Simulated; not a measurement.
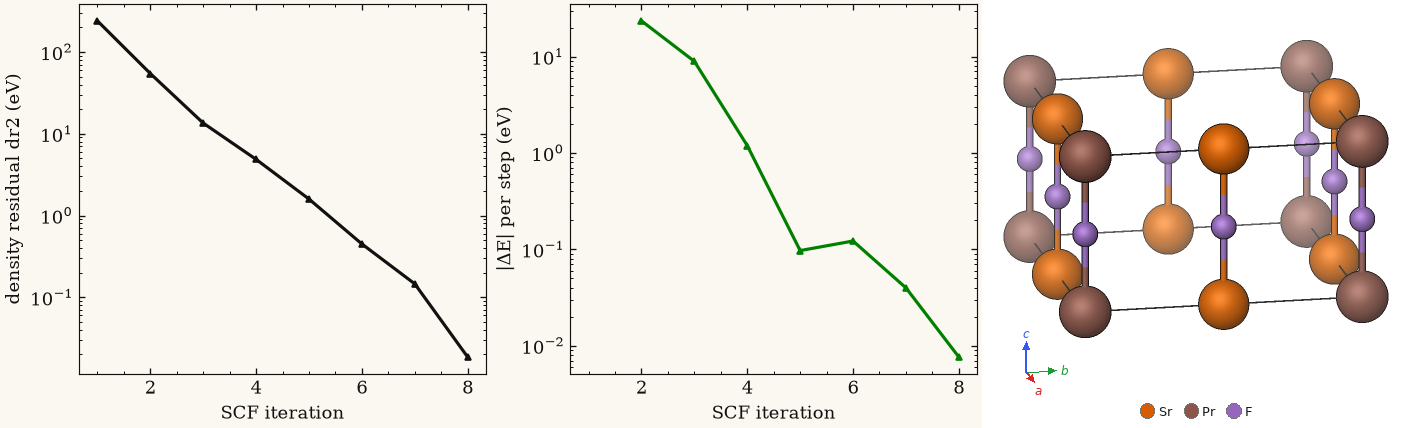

Beside the plot: the structure in its conventional cell.

Figure. SCF iterations of a calculation: density residual dr2, step-to-step change of the Harris–Foulkes energy. The run: Sr2PrF3 (P4/mmm, 12 atoms in the cell), by the program, DFT PBE, scalar-relativistic, plane waves, PAW; 4f electrons in the core of a trivalent norm-conserving potential; cutoff 660 eV, 6×4×2 k-mesh, Gaussian smearing of 0.2 eV, no spin polarisation.

It did not finish: the time limit cut it off after 8 iterations. The residual is still falling at the last step (down to 0.019). The residual starts near 200 and ends near 0.02 eV.

Cost: the PBE single point behind this was stopped at its time limit after 1.8 min of wall time on one thread of Arm Neoverse V1. Shared host; development build.
